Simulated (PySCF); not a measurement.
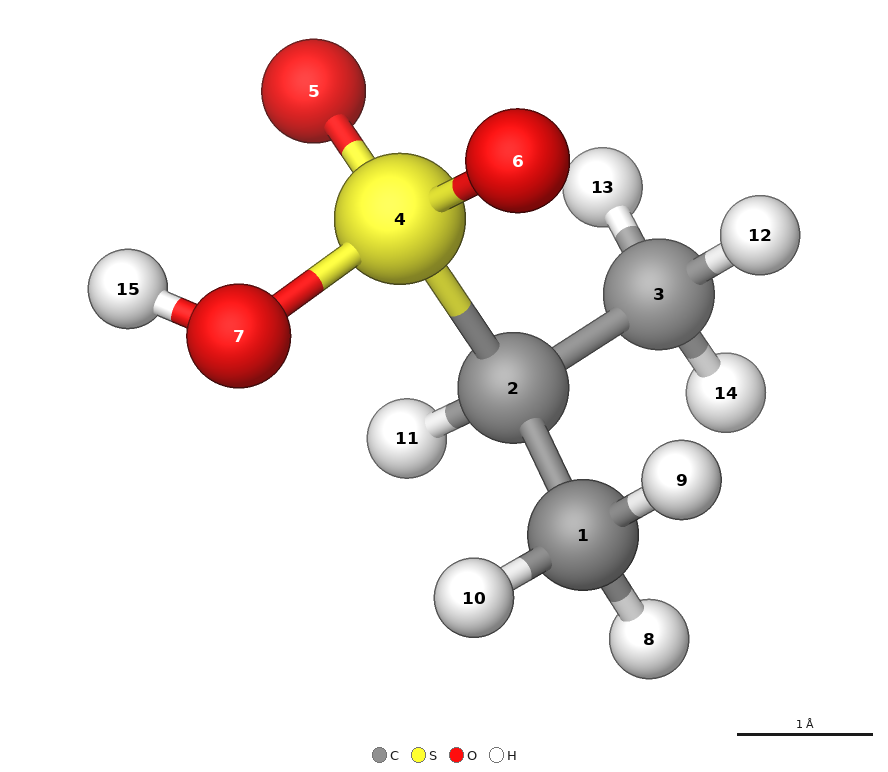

Atoms carry their numbers in the input. The geometry was computed by an optimisation with PBE0-D3(BJ)/def2-SVP. No frequency run is at hand to confirm it as a minimum.

List the bonds and their lengths.

```json
{"bond": "C1–C2", "length (Å)": "1.517", "order": "single"}
{"bond": "C1–H8", "length (Å)": "1.100", "order": "single"}
{"bond": "C1–H9", "length (Å)": "1.100", "order": "single"}
{"bond": "C1–H10", "length (Å)": "1.099", "order": "single"}
{"bond": "C2–C3", "length (Å)": "1.521", "order": "single"}
{"bond": "C2–S4", "length (Å)": "1.801", "order": "single"}
{"bond": "C2–H11", "length (Å)": "1.102", "order": "single"}
{"bond": "C3–H12", "length (Å)": "1.100", "order": "single"}
{"bond": "C3–H13", "length (Å)": "1.099", "order": "single"}
{"bond": "C3–H14", "length (Å)": "1.100", "order": "single"}
{"bond": "S4–O5", "length (Å)": "1.456", "order": "double"}
{"bond": "S4–O6", "length (Å)": "1.447", "order": "double"}
{"bond": "S4–O7", "length (Å)": "1.631", "order": "single"}
{"bond": "O7–H15", "length (Å)": "0.970", "order": "single"}
```

Run time: the PBE0-D3(BJ)/def2-SVP geometry optimisation behind this (15 atoms in its input) took 1.7 min on one thread (processor not recorded).
